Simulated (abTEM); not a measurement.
# Electron beams through Ca₃BiN along [001]

Ca₃BiN in the cubic space group Pm3̄m; a = 4.916 Å. A parallel beam of 200 keV electrons enters along [001]; the intensities behind ever thicker crystals come from a multislice simulation (abTEM) with the atoms at rest. Each diffracted beam stands for itself alone; its equivalents by symmetry are as strong.

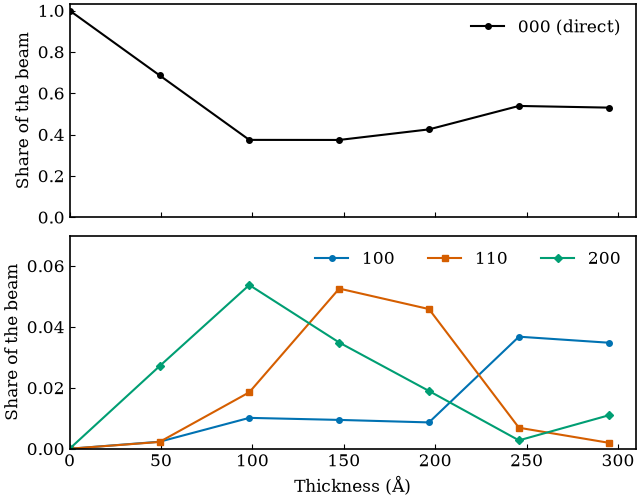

The direct beam falls to 37 % near 148 Å and is back at 54 % near 246 Å. This swing comes from repeated scattering: what leaves the direct beam returns to it further down. The strongest diffracted beam, 200, reaches 5.4 % at 98 Å. The potential includes the change by bonding. With free atoms instead, the largest difference among the thicknesses shown is on 000 at 295 Å: 59.2 instead of 53.0 %. The points lie 49 Å apart, so quicker swings would not show. The structure is taken as given: this run doesn't tell whether it is the form that the compound takes at room conditions.

Run time: 11 s on 1 thread of AMD EPYC 7B13 (Zen 3), shared host (abTEM, diffraction pattern, Ca3BiN).
